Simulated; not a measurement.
**Run report: Sn$_{3}$PbSe$_{4}$, geometry relaxation (part 1 of 2)**

System: Sn$_{3}$PbSe$_{4}$ (Pm-3m, 8 atoms in the cell).
Method: DFT PBE, scalar-relativistic, plane waves, PAW, no spin polarisation.

The structure was made by a generator, so it may or may not be a known phase.

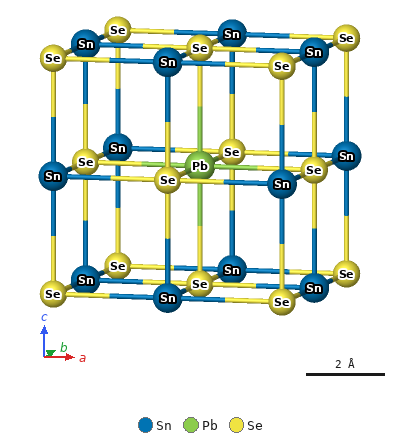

Fig. 1: The input geometry (ball-and-stick view of the cell of the calculation, seen slightly off an axis). An atom can appear more than once, as a periodic image.

**Input**
```yaml
crystal:
  lattice:
    - [6.1036531, 0.0, 0.0]
    - [0.0, 6.1036531, 0.0]
    - [0.0, 0.0, 6.1036531]
  atoms:
    - { symbol: Sn, position: [0.5, 0.0, 0.0] }
    - { symbol: Sn, position: [0.0, 0.0, 0.5] }
    - { symbol: Sn, position: [0.0, 0.5, 0.0] }
    - { symbol: Pb, position: [0.5, 0.5, 0.5] }
    - { symbol: Se, position: [0.0, 0.5, 0.5] }
    - { symbol: Se, position: [0.5, 0.5, 0.0] }
    - { symbol: Se, position: [0.0, 0.0, 0.0] }
    - { symbol: Se, position: [0.5, 0.0, 0.5] }
basis:
  ecutwfc: 420
kpoints:
  mp_grid: { grid: [6, 6, 6] }
hamiltonian:
  xc: pbe
scf:
  occupations: { method: fermi_dirac, width: 0.15 }
output:
  forces: true
  stress: true
  eigenvalues: true
relax:
  adjacent_minimum: "off"
  f_tol: 0.001
  max_steps: 60
  cell: { stress_tol: 0.01 }
```

Run as:
```bash
dft run input.yaml --threads 4 --pin off --max-ram 8192MiB --backend cpu --events-out ev --progress --plain --runs-dir out
```

**Log**
```
band count auto-derived: 74 (N_el = 120.0; filled up to band 60; 72 by the electrons, moments and atoms)
Engine: dft, aarch64-unknown-linux-gnu
Pseudopotentials: kind: paw
Pseudopotential: Sn, paw, valence charge 14, recommended cutoff 420 eV (normal), Sn.paw
Pseudopotential: Pb, paw, valence charge 14, recommended cutoff 420 eV (normal), Pb.paw
Pseudopotential: Se, paw, valence charge 16, recommended cutoff 420 eV (normal), Se.paw
Functional definition: PBE
  parameter kappa = 0.804
  parameter beta = 0.06672455060314922
  exchange = pbe_x(kappa = kappa, mu = beta*pi^2/3)
  correlation = pbe_c(beta = beta)
Crystal: 8 atoms, lattice volume = 227.389 Å³
Basis set: ecut = 420 eV, 4457 PW (Γ), exchange–correlation on 90×90×90 points (8 copies of the dense FFT grid, shifted against one another)
Bands: 74, of which v1, the nominal top of the filled ones, is band 60 counted from 1 (59 counted from 0)
Symmetry: 48 space group operations
Space group: Pm-3m (ITA 221), of the structure as read, at distance tolerance 6.1e-5 Å
k-points: 20 of 216
Non-local potential: Sn, projectors of the file, l = 0: 2, l = 1: 2, l = 2: 2, l = 3: 2
Non-local potential: Pb, projectors of the file, l = 0: 2, l = 1: 2, l = 2: 2, l = 3: 2
Non-local potential: Se, projectors of the file, l = 0: 2, l = 1: 2, l = 2: 3, l = 3: 1
PAW form: soft (Blöchl's): semilocal exchange-correlation on the pseudo side does not see the compensation charge
PAW one-centre angular grid: Sn, 590 points (default); XC on 64 Gauss nodes
PAW one-centre angular grid: Pb, 590 points (default); XC on 64 Gauss nodes
PAW one-centre angular grid: Se, 590 points (default); XC on 64 Gauss nodes
Initial density: superposition of atomic densities (neutral atoms: chi_scale 0, normalization atom), corrected by the library's trained network
Initial wavefunctions: pseudopotential atomic-orbital guess
Functional: x = pbe(κ = 0.804, μ = 0.2195149727645171), c = pbe(β = 0.06672455060314922)
SCF iter   1: F=—  HF=-51859.080201 eV  |F-HF|=—  |Δ(HF+E_count)|=         —  Δρ=5.41e-4  dr2=6.00e-4  ethr=1.77e-3  ⟨swp⟩=8.1  Hψ=5967  notcnv=0
preconditioner: auto → Kerker (q_TF=auto, 2.453 Å⁻¹)  [metal: Δε(μ)=0.328 eV  Ē_g=16.390 eV  σ=0.150 eV  W_gap=0.48  n_scr=56 (ndim 8)  ℏωp=22.0 eV  f_vac=0.020  D(μ)=0.56/eV (n_scr^D=0)]
SCF iter   2: F=—  HF=-51859.077560 eV  |F-HF|=—  |Δ(HF+E_count)|=   2.64e-3  Δρ=4.21e-4  dr2=2.95e-4  ethr=5.00e-7  ⟨swp⟩=2.9  Hψ=3090  notcnv=0
SCF iter   3: F=—  HF=-51859.077628 eV  |F-HF|=—  |Δ(HF+E_count)|=   6.81e-5  Δρ=2.67e-4  dr2=1.40e-4  ethr=2.46e-7  ⟨swp⟩=2.0  Hψ=2675  notcnv=0
SCF iter   4: F=—  HF=-51859.077716 eV  |F-HF|=—  |Δ(HF+E_count)|=   8.77e-5  Δρ=6.85e-5  dr2=1.32e-5  ethr=1.16e-7  ⟨swp⟩=2.0  Hψ=2276  notcnv=0
SCF iter   5: F=—  HF=-51859.077677 eV  |F-HF|=—  |Δ(HF+E_count)|=   3.92e-5  Δρ=4.57e-5  dr2=4.58e-6  ethr=1.10e-8  ⟨swp⟩=2.0  Hψ=1779  notcnv=0
SCF iter   6: F=—  HF=-51859.077677 eV  |F-HF|=—  |Δ(HF+E_count)|=   3.80e-8  Δρ=1.67e-5  dr2=1.07e-6  ethr=3.82e-9  ⟨swp⟩=2.0  Hψ=2570  notcnv=0
SCF iter   7: F=—  HF=-51859.077677 eV  |F-HF|=—  |Δ(HF+E_count)|=   4.49e-8  Δρ=6.96e-6  dr2=2.18e-7  ethr=8.88e-10  ⟨swp⟩=2.0  Hψ=2678  notcnv=0
SCF iter   8: F=-51859.077677 eV  HF=-51859.077677 eV  |F-HF|=2.60e-8  |Δ(HF+E_count)|=   9.04e-9  Δρ=3.05e-6  dr2=3.50e-8  ethr=8.33e-11  ⟨swp⟩=6.9  Hψ=5994  notcnv=0
SCF 1 converged in 8 iterations: F = -51859.077677 eV  dr2 = 3.50e-8
  greatest PAW one-centre occupation: 1.000 electrons in one spin orbital (limit 2), on the Se atom at site 6 (counted from 0), in its partial waves of l = 2
relax step   1: F+E_penalty+E_count = -51859.07767693 eV  Δ(F+E_penalty+E_count) = +0.000e0 eV  max|allowed force component| = 2.033e-28 eV/Å  Δτ_max = 0.0000 Å  P = -0.035 GPa  Ω = 227.389 Å³  (8 SCF iters, dr2 threshold 1.00e-7 eV, accepted)
Crystal: 8 atoms, lattice volume = 227.124 Å³
Basis set: ecut = 420 eV, 4385 PW (Γ), exchange–correlation on 90×90×90 points (8 copies of the dense FFT grid, shifted against one another)
Initial density: handed on by an earlier stage of this run
Initial wavefunctions: those handed on with the density
iter 1 solved again at ethr=1.40e-8 eV; its pass at ethr=3.10e-3 eV (dr2=1.69e-5 eV) is discarded
SCF iter   1: F=—  HF=-51859.077763 eV  |F-HF|=—  |Δ(HF+E_count)|=         —  Δρ=3.91e-5  dr2=8.64e-6  ethr=1.40e-8  ⟨swp⟩=3.0  Hψ=6728  notcnv=0
preconditioner: auto → Kerker (q_TF=auto, 2.453 Å⁻¹)  [metal: Δε(μ)=0.331 eV  Ē_g=16.394 eV  σ=0.150 eV  W_gap=0.48  n_scr=56 (ndim 8)  ℏωp=22.0 eV  f_vac=0.020  D(μ)=0.56/eV (n_scr^D=0)]
SCF iter   2: F=—  HF=-51859.077723 eV  |F-HF|=—  |Δ(HF+E_count)|=   4.00e-5  Δρ=2.30e-5  dr2=3.21e-6  ethr=7.20e-9  ⟨swp⟩=1.1  Hψ=1485  notcnv=0
SCF iter   3: F=—  HF=-51859.077722 eV  |F-HF|=—  |Δ(HF+E_count)|=   7.91e-7  Δρ=7.67e-6  dr2=3.47e-7  ethr=2.67e-9  ⟨swp⟩=2.0  Hψ=1809  notcnv=0
SCF iter   4: F=—  HF=-51859.077722 eV  |F-HF|=—  |Δ(HF+E_count)|=   3.86e-8  Δρ=4.06e-6  dr2=1.11e-7  ethr=2.89e-10  ⟨swp⟩=2.0  Hψ=2674  notcnv=0
SCF iter   5: F=—  HF=-51859.077722 eV  |F-HF|=—  |Δ(HF+E_count)|=   9.31e-9  Δρ=1.73e-6  dr2=1.32e-8  ethr=9.24e-11  ⟨swp⟩=2.0  Hψ=2581  notcnv=0
SCF iter   6: F=-51859.077722 eV  HF=-51859.077722 eV  |F-HF|=8.88e-10  |Δ(HF+E_count)|=   2.65e-9  Δρ=4.80e-7  dr2=1.74e-9  ethr=2.59e-12  ⟨swp⟩=4.9  Hψ=5284  notcnv=0
SCF 2 converged in 6 iterations: F = -51859.077722 eV  dr2 = 1.74e-9
relax step   2: F+E_penalty+E_count = -51859.07772237 eV  Δ(F+E_penalty+E_count) = -4.543e-5 eV  max|allowed force component| = 2.261e-29 eV/Å  Δτ_max = 0.0000 Å  P = +0.020 GPa  Ω = 227.124 Å³  energy of the carried Pulay correction = +3.295e-5 eV  (6 SCF iters, dr2 threshold 3.11e-9 eV, accepted)
Crystal: 8 atoms, lattice volume = 227.221 Å³
iter 1 solved again at ethr=1.88e-9 eV; its pass at ethr=3.10e-3 eV (dr2=2.25e-6 eV) is discarded
SCF iter   1: F=—  HF=-51859.077727 eV  |F-HF|=—  |Δ(HF+E_count)|=         —  Δρ=1.44e-5  dr2=1.13e-6  ethr=1.88e-9  ⟨swp⟩=3.0  Hψ=6730  notcnv=0
preconditioner: auto → Kerker (q_TF=auto, 2.453 Å⁻¹)  [metal: Δε(μ)=0.331 eV  Ē_g=16.392 eV  σ=0.150 eV  W_gap=0.48  n_scr=56 (ndim 8)  ℏωp=22.0 eV  f_vac=0.021  D(μ)=0.56/eV (n_scr^D=0)]
SCF iter   2: F=—  HF=-51859.077717 eV  |F-HF|=—  |Δ(HF+E_count)|=   1.02e-5  Δρ=8.25e-6  dr2=3.95e-7  ethr=9.43e-10  ⟨swp⟩=1.2  Hψ=1488  notcnv=0
SCF iter   3: F=—  HF=-51859.077716 eV  |F-HF|=—  |Δ(HF+E_count)|=   1.00e-7  Δρ=2.77e-6  dr2=3.84e-8  ethr=3.29e-10  ⟨swp⟩=2.2  Hψ=2037  notcnv=0
SCF iter   4: F=—  HF=-51859.077716 eV  |F-HF|=—  |Δ(HF+E_count)|=   5.23e-9  Δρ=1.47e-6  dr2=1.23e-8  ethr=3.20e-11  ⟨swp⟩=2.0  Hψ=2672  notcnv=0
SCF iter   5: F=—  HF=-51859.077716 eV  |F-HF|=—  |Δ(HF+E_count)|=  3.13e-10  Δρ=5.72e-7  dr2=1.30e-9  ethr=1.03e-11  ⟨swp⟩=2.2  Hψ=2673  notcnv=0
SCF iter   6: F=-51859.077716 eV  HF=-51859.077716 eV  |F-HF|=7.28e-12  |Δ(HF+E_count)|=  6.04e-10  Δρ=1.53e-7  dr2=1.57e-10  ethr=1.00e-12  ⟨swp⟩=4.2  Hψ=4320  notcnv=0
SCF 3 converged in 6 iterations: F = -51859.077716 eV  dr2 = 1.57e-10
relax step   3: F+E_penalty+E_count = -51859.07771643 eV  Δ(F+E_penalty+E_count) = +5.935e-6 eV  max|allowed force component| = 8.217e-30 eV/Å  Δτ_max = 0.0000 Å  P = -0.000 GPa  Ω = 227.221 Å³  energy of the carried Pulay correction = +2.093e-5 eV  (6 SCF iters, dr2 threshold 1.03e-9 eV, accepted)
Initial wavefunctions: pseudopotential atomic-orbital guess (no wavefunctions were taken with the density)
iter 1 solved again at ethr=1.89e-7 eV; its pass at ethr=3.10e-3 eV (dr2=2.27e-4 eV) is discarded
SCF iter   1: F=—  HF=-51859.077751 eV  |F-HF|=—  |Δ(HF+E_count)|=         —  Δρ=5.23e-7  dr2=5.78e-10  ethr=1.89e-7  ⟨swp⟩=3.1  Hψ=9992  notcnv=0
eigensolver tolerance schedule: the retry pair's looser diagonalisation over-reported the residual by 392517.01 of it (diagonalisation noise at an unbounded share of the residual, at the tolerance the schedule requests for it); recorded, not acted on — ethr = c·dr2/N_el stays at c = 1.0e-1
preconditioner: auto → Kerker (q_TF=auto, 2.453 Å⁻¹)  [metal: Δε(μ)=0.331 eV  Ē_g=16.393 eV  σ=0.150 eV  W_gap=0.48  n_scr=56 (ndim 8)  ℏωp=22.0 eV  f_vac=0.020  D(μ)=0.56/eV (n_scr^D=0)]
SCF iter   2: F=—  HF=-51859.077711 eV  |F-HF|=—  |Δ(HF+E_count)|=   4.00e-5  Δρ=2.78e-7  dr2=1.71e-10  ethr=1.00e-12  ⟨swp⟩=4.0  Hψ=4337  notcnv=0
SCF iter   3: F=—  HF=-51859.077711 eV  |F-HF|=—  |Δ(HF+E_count)|=  1.46e-11  Δρ=1.81e-7  dr2=9.77e-11  ethr=1.00e-12  ⟨swp⟩=1.0  Hψ=1480  notcnv=0
SCF iter   4: F=—  HF=-51859.077711 eV  |F-HF|=—  |Δ(HF+E_count)|=  2.18e-11  Δρ=6.52e-8  dr2=2.53e-11  ethr=1.00e-12  ⟨swp⟩=1.0  Hψ=1480  notcnv=0
SCF iter   5: F=—  HF=-51859.077711 eV  |F-HF|=—  |Δ(HF+E_count)|=  7.28e-12  Δρ=6.11e-8  dr2=1.10e-11  ethr=1.00e-12  ⟨swp⟩=1.0  Hψ=1480  notcnv=0
SCF iter   6: F=—  HF=-51859.077711 eV  |F-HF|=—  |Δ(HF+E_count)|=  1.46e-11  Δρ=4.62e-8  dr2=4.06e-12  ethr=1.00e-12  ⟨swp⟩=1.0  Hψ=1480  notcnv=0
SCF iter   7: F=-51859.077711 eV  HF=-51859.077711 eV  |F-HF|=0.00e0  |Δ(HF+E_count)|=  1.46e-11  Δρ=2.29e-8  dr2=1.18e-12  ethr=1.00e-12  ⟨swp⟩=6.0  Hψ=5815  notcnv=0
SCF 4 converged in 7 iterations: F = -51859.077711 eV  dr2 = 1.18e-12
relax step   4: F+E_penalty+E_count = -51859.07771094 eV  Δ(F+E_penalty+E_count) = +5.493e-6 eV  max|allowed force component| = 2.970e-29 eV/Å  Δτ_max = 0.0000 Å  P = -0.000 GPa  Ω = 227.221 Å³  stress off target by 3.66e-5 GPa  SCF on the basis re-selected at this cell (its energy is not comparable with the rows above)  (7 SCF iters)
```

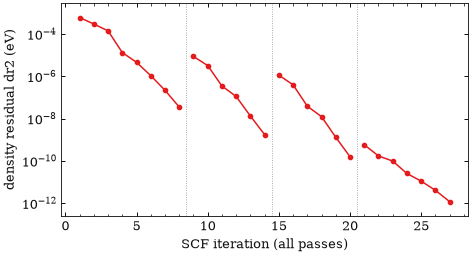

Fig. 2: Convergence of the self-consistent field: density residual dr2 against the SCF iteration. The dotted lines part the SCF passes of the relaxation: geometry steps, rejected trials and re-solves on a re-selected basis. The passes take 8, 6, 6 and 7 iterations.

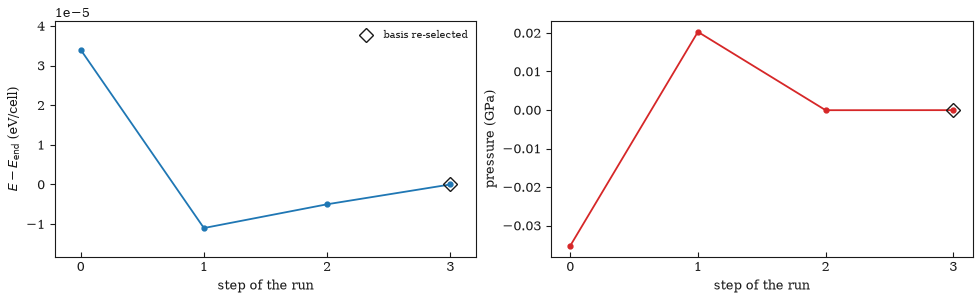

Fig. 3: Progress of the relaxation, step by step (the first geometry is step 0 here and step 1 in the log). The energy falls by next to nothing (0.0 meV per cell of the calculation) in 2 geometry steps. All forces vanish by symmetry, so only the cell relaxes. The pressure goes from −0.04 to 0.00 GPa. The atoms keep their places relative to the cell (all moves are under 0.005 Å). A last SCF at the same geometry on a re-selected plane-wave basis shifts the energy by +0.0 meV per cell of the calculation.

```
basis re-selected at this cell: Δ(F+E_penalty+E_count) = +5.493e-6 eV, ΔP = +0.000 GPa vs the last step (what re-selecting the basis moved, of the pressure what is left beyond the Pulay correction that the steps carried, after the strain that the cell walked since its last selection, with what the two solves' SCF thresholds leave and, on support functions, any second-order correction that the steps lacked; it is no measure of the basis error at this ecutwfc). This SCF's stress stands 3.66e-5 GPa from its target on what of the cell is left free (relax.cell.stress_tol is 1.00e-2 GPa) and its largest allowed force component is 2.97e-29 eV/Å (relax.f_tol is 1.00e-3 eV/Å): within both
SCF converged after 7 iterations
Free energy (F): -51859.077711 eV
Harris-Foulkes:  -51859.077711 eV  (|F-HF|=0.00e0)
Internal energy: -51859.026276 eV  (E = F + TS)
E sigma→0 (E₀):  -51859.051994 eV
Entropy (-TS):   -0.051435 eV (-6.429 meV/atom)
Fermi energy:    8.856277 eV
--- Per-component energies (eV) ---
  E_band       = -1895.982782
  E_kinetic    = 1313.026594
  E_local      = -13684.023488  (includes V_loc(G=0)·N_el)
  E_nonlocal   = -2131.705042
  E_hartree    = 6961.949154
  E_xc         = -1787.389032
  E_vxc        = -814.332406  (∫ρ·V_xc dr)
  E_paw        = -30446.243453  (= ΣΔE_a)
  E_vpaw       = -502.844384  (= ΣTr[D̂ρ^β])
  E_aug_tail   = -0.002364  (compensation charges beyond the density's cutoff)
  E_ewald      = -12084.638645
  E_smearing   = -0.051435  (= −TS)
  E_closure    = 0.000000  (closes the sum)
  Σ components = -51859.077711   (vs F -51859.077711, Δ=0.00e0)
```

The PBE cell relaxation behind this (8 atoms in its input) took 28 s on 4 threads of Arm Neoverse V1, with a peak memory of 0.88 GiB. The host was shared, so the time is rough. The program was a development build.
